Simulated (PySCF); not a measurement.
**NMR shielding calculation, with input and output: C3H5N3Si**

- system: C3H5N3Si, SMILES [SiH3]c1cnncn1
- method: GIAO PBE0/STO-3G NMR shielding, non-relativistic, gas phase (PySCF 2.14.0)

The geometry comes from this level: PBE0-D3(BJ)/def2-SVP. Figures and captions count atoms from 1; the log counts them from 0 in places.

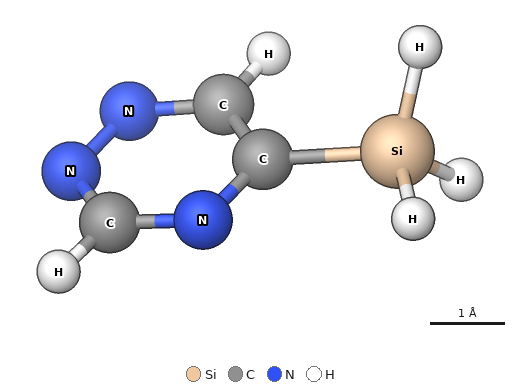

*The structure (ball-and-stick view, seen at a tilt).*

Bond lengths as drawn: C–C 1.41 Å, C–H 1.10 Å, C–N 1.33 Å, C–Si 1.90 Å, H–Si 1.49 Å and N–N 1.32 Å.

## The input
```
{"job": {"kind": "nmr", "xc": "PBE0", "basis": "STO-3G", "pop": true}, "charge": 0, "multiplicity": 1}
Si     1.626473     0.629330    -0.076596
C     -0.267643     0.811491    -0.023574
C     -0.920431     2.055616     0.015665
N     -2.242141     2.159869     0.054265
N     -2.962568     1.058326     0.054894
C     -2.328718    -0.109549     0.015759
N     -1.010275    -0.296457    -0.023474
H      1.967264    -0.817192    -0.111480
H      2.208233     1.285626     1.132365
H      2.144559     1.328457    -1.290615
H     -0.368028     3.001300     0.016810
H     -2.968212    -0.999078     0.016970
```

The first line tells a small driver script what to run in PySCF; the rest is the geometry in Å.

Run on 1 CPU thread, shared host.

Launch command:
```bash
OMP_NUM_THREADS=1 python <driver script> task.json out
```

## Log
```
coarse grid: 11168 points
cycle   1  E = -563.6469040634  dE =  1.200e+00  |g| = 3.778e-01  |ddm| = 5.057e+00
cycle   2  E = -563.6258976587  dE =  2.101e-02  |g| = 4.935e-01  |ddm| = 1.081e+00
cycle   3  E = -563.6956852774  dE = -6.979e-02  |g| = 4.647e-02  |ddm| = 6.048e-01
cycle   4  E = -563.6959990263  dE = -3.137e-04  |g| = 3.621e-02  |ddm| = 1.131e-01
cycle   5  E = -563.6964392759  dE = -4.402e-04  |g| = 5.843e-03  |ddm| = 5.317e-02
cycle   6  E = -563.6964495332  dE = -1.026e-05  |g| = 1.986e-03  |ddm| = 9.677e-03
cycle   7  E = -563.6964506317  dE = -1.099e-06  |g| = 7.184e-04  |ddm| = 3.240e-03
final grid: 105392 points
cycle   8  E = -563.6698288834  dE = -9.667e-06  |g| = 2.560e-03  |ddm| = 1.430e-02
cycle   9  E = -563.6698277448  dE =  1.139e-06  |g| = 3.377e-03  |ddm| = 8.383e-03
cycle  10  E = -563.6698313657  dE = -3.621e-06  |g| = 5.316e-04  |ddm| = 4.724e-03
cycle  11  E = -563.6698314559  dE = -9.030e-08  |g| = 1.772e-04  |ddm| = 9.645e-04
cycle  12  E = -563.6698314665  dE = -1.051e-08  |g| = 3.323e-05  |ddm| = 2.640e-04
cycle  13  E = -563.6698314668  dE = -3.010e-10  |g| = 1.096e-05  |ddm| = 5.156e-05
```

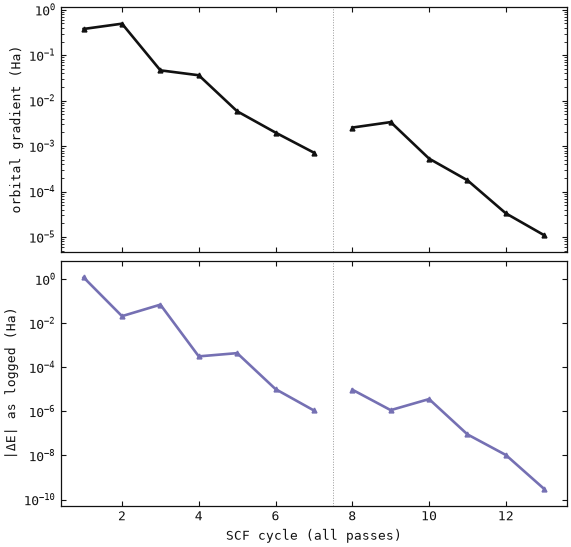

*Convergence of the self-consistent field: orbital gradient and size of the energy change against the SCF cycle. The dotted line marks the change from a coarse to the final integration grid.*

The first 7 cycles use a coarse grid, the final grid takes over at cycle 8, and the field converges after 13 cycles in all.

```
converged SCF energy = -563.6698314668

GIAO shielding tensors (ppm)
atom      isotropic    diamagn.    paramagn.     s11        s22        s33       span
  0 Si     584.296     869.203    -284.907    566.032    570.202    616.653     50.622
  1 C      104.512     255.958    -151.446     30.193     64.170    219.172    188.979
  2 C      108.403     255.158    -146.756     -8.259    118.255    215.211    223.470
  3 N      -40.122     303.448    -343.571   -419.197    -16.961    315.791    734.988
  4 N      -23.825     304.291    -328.116   -379.777     -8.747    317.048    696.825
  5 C      108.357     254.660    -146.303      4.815    119.885    200.370    195.556
  6 N       40.706     316.661    -275.954   -272.116     23.812    370.423    642.539
  7 H       29.390      31.458      -2.067     24.852     27.815     35.504     10.653
  8 H       29.717      30.767      -1.050     26.048     27.608     35.495      9.447
  9 H       29.714      30.677      -0.963     26.047     27.607     35.489      9.442
 10 H       22.698      30.242      -7.544     17.656     21.836     28.602     10.946
 11 H       21.831      29.801      -7.969     18.538     21.281     25.675      7.138
```

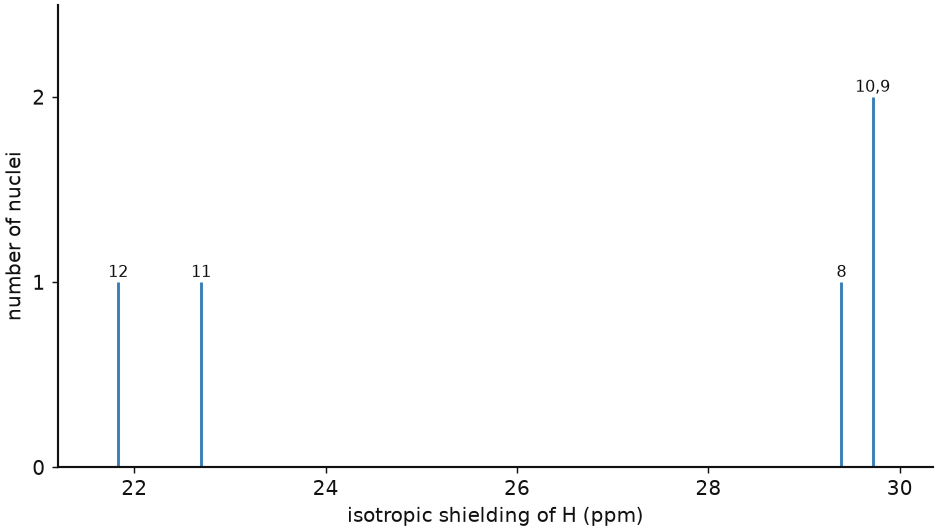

*Isotropic shieldings of the hydrogen nuclei in this fixed geometry, labelled by atom number; shielding grows to the right, so chemical shift grows to the left.*

The least shielded is H12 (21.8 ppm), the most shielded H9 (29.7 ppm).

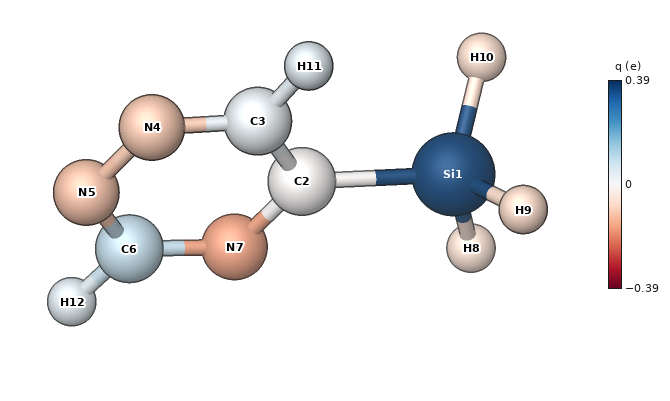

*Hirshfeld charges, as the colour of each atom (ball-and-stick view, seen at a tilt; atoms are numbered from 1 in the order of the input).*

By element: Si +0.37, C −0.01 to +0.09, N −0.16 to −0.09 and H −0.07 to +0.05 e.

## Summary

- outcome: converged
- total energy: −563.669831 hartree
- HOMO: −4.13 eV
- LUMO: 0.66 eV
- dipole moment: 3.07 D
- isotropic shielding, Si: 584.3 ppm
- isotropic shielding, C: 104.5 to 108.4 ppm
- isotropic shielding, N: −40.1 to 40.7 ppm
- isotropic shielding, H: 21.8 to 29.7 ppm
- wall time: 3.8 s
- peak memory: 0.41 GiB

Hardware used: one thread of Arm Neoverse V2. The machine was shared with other jobs.
